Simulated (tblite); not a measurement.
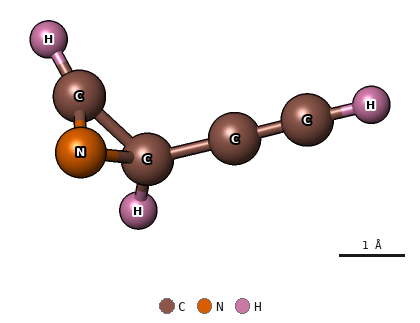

**Figure 1.** The starting structure (ball-and-stick view, seen at a tilt).

## Run report: C$_{4}$H$_{3}$N, molecular dynamics

C$_{4}$H$_{3}$N, computed with GFN2-xTB Langevin dynamics, gas phase (tblite 0.8.0).

It belongs to a series of runs on one base structure; here: constitutional isomer.

## Input
```
{"job": {"kind": "md", "xc": "GFN2-xTB", "basis": "xTB", "temperature": 600, "steps": 2000, "every": 50}, "charge": 0, "multiplicity": 1}
C      1.912308     0.753694     0.286013
C      0.922199     0.122201     0.047196
C     -0.271540    -0.611153    -0.228807
C     -1.581878     0.000773    -0.027235
N     -1.283742    -0.804046     0.878968
H      2.790270     1.291300     0.485343
H     -0.165019    -1.431113    -0.932911
H     -2.313542     0.687757    -0.377652
```

The first line tells a small driver script what to run in tblite; the rest is the geometry in Å.

Machine: 1 CPU thread, shared host.

Launch command:
```bash
OMP_NUM_THREADS=1 python <driver script> task.json out
```

## Log
```
t/fs     T/K      E/eV
    0.0   468.1   -349.55399
   25.0   218.5   -349.41237
   50.0   271.6   -349.21786
   75.0   347.3   -349.11054
  100.0   548.3   -349.24142
  125.0   361.3   -349.22636
  150.0   409.0   -349.18202
  175.0   441.5   -349.20024
  200.0   743.4   -349.18016
  225.0   659.5   -349.06045
  250.0   498.3   -348.95659
  275.0   561.3   -349.12347
  300.0   610.5   -349.07277
  325.0   334.9   -349.11541
  350.0   517.2   -349.23100
  375.0   494.1   -349.05199
  400.0   823.7   -348.92399
  425.0   813.6   -349.11501
  450.0   668.5   -349.01814
  475.0   930.1   -348.94526
  500.0  1093.8   -349.20284
  525.0   684.5   -348.88684
  550.0   945.9   -349.14470
  575.0   665.7   -348.94112
  600.0   831.3   -349.03394
  625.0   599.3   -349.12735
  650.0   391.5   -348.94983
  675.0   780.4   -349.11243
  700.0   807.8   -349.28615
  725.0   610.8   -349.13693
  750.0   656.3   -349.20908
  775.0   454.2   -349.13715
  800.0   461.2   -349.23980
  825.0   392.7   -349.35561
  850.0   257.7   -349.17741
  875.0   389.9   -348.99364
  900.0   607.9   -349.37903
  925.0   259.3   -349.27174
  950.0   240.7   -349.16880
  975.0   593.2   -349.19993
 1000.0   672.0   -349.23035
```

## Trajectory as extended XYZ (Å, eV, eV/Å), 12 of the 41 frames kept, from step=0 to step=40
```
8
Properties=species:S:1:pos:R:3:forces:R:3 step=0 time_fs=0.0 energy=-349.55399 temperature=468.1
C     1.9123    0.7537    0.2860    0.0027  -0.0005   0.0014
C     0.9222    0.1222    0.0472    0.0051  -0.0026  -0.0032
C    -0.2715   -0.6112   -0.2288   -0.0009   0.0025   0.0009
C    -1.5819    0.0008   -0.0272   -0.0046  -0.0034   0.0002
N    -1.2837   -0.8040    0.8790   -0.0012  -0.0006   0.0006
H     2.7903    1.2913    0.4853    0.0024   0.0020   0.0005
H    -0.1650   -1.4311   -0.9329   -0.0011   0.0025   0.0013
H    -2.3135    0.6878   -0.3777   -0.0023   0.0000  -0.0017
8
Properties=species:S:1:pos:R:3:forces:R:3 step=4 time_fs=100.0 energy=-349.24142 temperature=548.3
C     1.7410    0.4315    0.0673    0.9717   0.3468  -0.3875
C     0.7095   -0.1375   -0.1097    0.8043   0.1443  -0.0392
C    -0.5626   -0.6660   -0.0972   -2.4923   0.6462   0.8977
C    -1.6391    0.2108    0.4895    0.1468  -0.8525   0.7574
N    -1.2844   -0.7765    1.2280   -0.8010   1.8150  -1.3202
H     2.6796    0.8377   -0.1271    0.3767   0.2341   0.2990
H    -0.8141   -1.3581   -0.8673   -0.2302  -0.4879  -0.3843
H    -2.2853    1.1453    0.4060    1.2239  -1.8460   0.1771
8
Properties=species:S:1:pos:R:3:forces:R:3 step=7 time_fs=175.0 energy=-349.20024 temperature=441.5
C     1.9148    0.2080   -0.3470   -0.9581   0.4459   0.5447
C     0.7386   -0.0361   -0.1245    1.0052  -0.1369  -0.4840
C    -0.6812   -0.4533   -0.1795    2.5267   0.3539  -0.3215
C    -1.6436    0.1362    0.6722   -1.6390  -1.8480   1.7254
N    -1.4310   -1.1043    0.9470    0.2045   2.1968  -0.5622
H     2.9145    0.6592   -0.4007   -1.3888  -0.8247   0.0692
H    -0.9433   -0.7193   -1.1759   -0.2963  -0.3611  -0.7695
H    -2.3963    0.8379    0.9779    0.5458   0.1742  -0.2019
8
Properties=species:S:1:pos:R:3:forces:R:3 step=11 time_fs=275.0 energy=-349.12347 temperature=561.3
C     1.6968   -0.2506   -0.1847   -1.8372   0.2075  -0.3127
C     0.5032   -0.2371   -0.4194    1.2465   0.5498   1.0849
C    -0.9368   -0.3904   -0.2067    2.0903   1.0930  -0.8776
C    -1.3705   -0.5980    1.1875   -0.4013   0.6768   0.0322
N    -1.1143   -1.6272    0.5319   -1.1809  -1.8380   0.4409
H     2.7230   -0.1391   -0.0287    0.2579  -0.0965  -0.2506
H    -1.4810   -0.0138   -1.0722   -0.6522  -0.4766   0.5179
H    -1.7797   -0.2273    2.1191    0.4770  -0.1160  -0.6350
8
Properties=species:S:1:pos:R:3:forces:R:3 step=15 time_fs=375.0 energy=-349.05199 temperature=494.1
C     1.7268   -0.0730   -0.5718    1.1761   0.5862   0.0718
C     0.5837   -0.1922   -0.2618   -0.9454  -0.9731   0.1039
C    -0.7933   -0.4598   -0.1173   -0.5925  -0.1384   1.2489
C    -1.4926   -1.1488    0.9907    1.5153  -0.2590  -0.4477
N    -1.5888   -1.7199   -0.1030   -0.1126  -1.0053  -1.1206
H     2.6908    0.3345   -0.5867    0.2617  -0.2013  -0.2153
H    -1.4007    0.3380   -0.3645   -0.8685   1.9951  -1.2422
H    -1.4664   -1.3644    1.9927   -0.4342  -0.0041   1.6013
8
Properties=species:S:1:pos:R:3:forces:R:3 step=18 time_fs=450.0 energy=-349.01814 temperature=668.5
C     1.5714   -0.1688   -0.9542    1.2392  -0.5671  -0.5012
C     0.4080   -0.0958   -0.7274   -0.8445  -0.6809  -0.3518
C    -0.9376   -0.3212   -0.4671   -3.4403   1.0376   1.7758
C    -1.4166   -1.4788    0.3283    1.1712   1.0742   0.0901
N    -1.7862   -1.5797   -0.8279    0.1084   0.6593  -2.3178
H     2.4946   -0.4747   -1.3215    0.6455   0.5079   0.0745
H    -1.6139    0.5936   -0.2555    1.1140  -1.0907  -0.6866
H    -1.3076   -1.9817    1.2035    0.0064  -0.9403   1.9169
8
Properties=species:S:1:pos:R:3:forces:R:3 step=22 time_fs=550.0 energy=-349.14470 temperature=945.9
C     1.0852    0.4110   -1.4299   -0.2575  -0.5399  -0.8785
C     0.0579   -0.1876   -1.1825   -0.6912   0.8698   0.6014
C    -1.2502   -0.5254   -0.6167   -1.2584   0.0320  -0.0073
C    -1.4528   -1.7204    0.2449    0.8849   0.4973  -0.2338
N    -1.8522   -1.9266   -0.9147    0.2135   0.6126  -0.1129
H     1.9294    0.7371   -2.0259   -0.7073  -0.3120   0.8800
H    -2.1189    0.2884   -0.5668    2.1579  -1.3465  -0.1808
H    -1.1475   -2.1989    1.1532   -0.3419   0.1868  -0.0681
8
Properties=species:S:1:pos:R:3:forces:R:3 step=25 time_fs=625.0 energy=-349.12735 temperature=599.3
C     1.0091    0.4838   -1.2328   -1.5471   0.5781   1.0517
C    -0.1456    0.0901   -1.1134    0.8929  -0.1646   0.5528
C    -1.3710   -0.7301   -0.9136    2.8455   0.7076  -0.3315
C    -1.3362   -1.8396    0.0237   -0.4848  -0.4009   0.2547
N    -1.1032   -2.2001   -1.1470   -0.4568  -0.1008  -0.4079
H     1.8118    1.1863   -0.9949   -0.7498  -1.0624  -0.7660
H    -2.2651   -0.2430   -1.1902   -0.9015   0.1022  -0.4613
H    -1.6500   -2.2794    0.9459    0.4016   0.3408   0.1074
8
Properties=species:S:1:pos:R:3:forces:R:3 step=29 time_fs=725.0 energy=-349.13693 temperature=610.8
C     0.7527    0.8972   -0.5974    1.0592   0.7286   1.4167
C     0.2043   -0.1523   -0.8025   -1.3263  -0.0651  -0.1613
C    -0.8847   -1.0833   -1.0586    0.7708  -0.1321  -0.4991
C    -1.3170   -1.9771    0.0457    1.6783   0.0312  -3.2202
N    -0.6231   -2.5378   -0.8753   -1.1111   0.3706   2.1199
H     1.3620    1.6181   -0.0419   -0.6142  -0.7704  -1.1853
H    -1.5057   -0.8850   -1.9430    0.0340   0.2491   0.5481
H    -1.8251   -1.8588    0.9368   -0.4908  -0.4120   0.9812
8
Properties=species:S:1:pos:R:3:forces:R:3 step=33 time_fs=825.0 energy=-349.35561 temperature=392.7
C     0.6220    0.9202   -0.1344   -0.6809  -0.9723  -0.5260
C    -0.0942    0.0095   -0.5248    0.9490   0.8385   1.3818
C    -0.9748   -1.1274   -0.6902   -0.7773   0.2157   0.3939
C    -1.4992   -1.9896    0.4509   -0.2877   1.7775  -0.2136
N    -0.6210   -2.5095   -0.2453    0.8640  -0.7467  -0.5203
H     1.2865    1.7377    0.1096   -0.7163  -0.8140  -0.3853
H    -1.6151   -1.0317   -1.5816    0.2716  -0.2398   0.3304
H    -2.1650   -2.0279    1.2978    0.3777  -0.0589  -0.4610
8
Properties=species:S:1:pos:R:3:forces:R:3 step=36 time_fs=900.0 energy=-349.37903 temperature=607.9
C     0.3060    0.9382   -0.1137   -1.3844  -1.9501  -0.4926
C    -0.4321    0.0195   -0.3892    0.5069   0.8059   0.2923
C    -1.3985   -1.0157   -0.6276   -0.6184   1.6461   0.2469
C    -1.7957   -1.8780    0.4783   -0.3342  -0.3277   1.0388
N    -1.0226   -2.4041   -0.3406    0.3749  -1.1592  -0.6257
H     1.1109    1.5217    0.1102    0.8423   0.9946   0.2100
H    -2.2068   -0.7429   -1.3112    0.4064  -0.3196  -0.3736
H    -2.3443   -2.1079    1.3735    0.2064   0.3101  -0.2960
8
Properties=species:S:1:pos:R:3:forces:R:3 step=40 time_fs=1000.0 energy=-349.23035 temperature=672.0
C    -0.1377    0.7065   -0.1474   -0.4298  -0.6283  -0.0212
C    -1.0218   -0.0519   -0.4424    0.2680   0.5914  -0.2476
C    -1.9657   -1.1108   -0.5781   -0.1364   0.4311   0.2087
C    -2.1935   -1.7676    0.6794    1.4184  -1.8329   0.6240
N    -1.3746   -2.4082   -0.0560   -1.5989   0.7070   0.2882
H     0.6836    1.2364    0.1995    0.2880   0.5217  -0.0768
H    -2.8331   -1.0792   -1.2237    0.4403  -0.0282  -0.6089
H    -2.5227   -1.8463    1.6915   -0.2496   0.2382  -0.1664
```

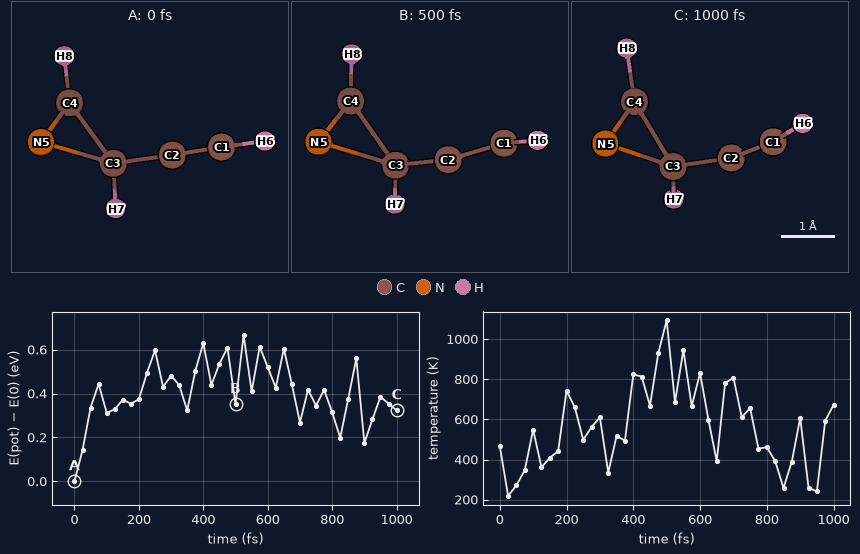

**Figure 2.** Frames of the molecular dynamics (ball-and-stick, seen at a tilt) above the curves, on which the letters mark them. The trajectory kept here has 41 frames over 1000 fs. The temperature starts at 468 K, ranges from 218 to 1094 K and averages 590 K over the second half. The potential energy ends 0.324 eV above its first value. After an unweighted best fit of the last frame on the first, the root-mean-square displacement is 0.24 Å, and H6 has moved furthest (0.39 Å).

## Key numbers

```tsv
quantity	value
outcome	finished
mean temperature over the second half	590 K
trajectory	41 frames kept, 1000 fs
wall time	17 s
peak memory	0.18 GiB
```

Hardware used: one thread of AMD EPYC. The machine was shared with other jobs.
